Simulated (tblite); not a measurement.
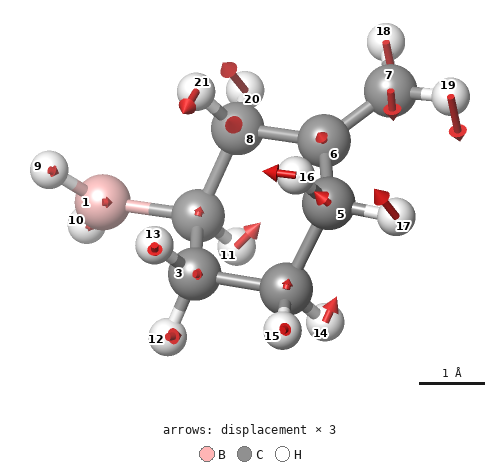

This is a relaxation of C7H13B. The starting structure is drawn; red arrows show the displacements, 3 times their true length. The two geometries are superimposed by the best rigid fit.

A ball-and-stick model, seen from a free direction.

The calculation used tblite, GFN2-xTB geometry optimisation, gas phase. 

What did the optimiser do to the structure, and how much energy did it gain?

Answer. Over 60 geometry steps the energy falls by 0.203 eV. An H atom moves most after the best rigid fit: 0.34 Å. Largest moves by element: H 0.34 Å, C 0.21 Å, B 0.05 Å. Near-neighbour distances that change, for instance: B–C 1.617 → 1.578 Å, C–H 1.121 → 1.092 Å, C–C 1.551 → 1.525 Å, C–C 1.522 → 1.499 Å. Bond angles that change, for instance: B–C–H 107.2° → 112.7°, C–C–C 117.6° → 113.7°, C–C–C 111.1° → 108.1°.

Time and hardware: the GFN2-xTB geometry optimisation behind this (21 atoms in its input) took 0.66 s on one thread of Arm Neoverse N1, with a peak memory of 0.18 GiB. The host was shared with other jobs, which can slow a run.
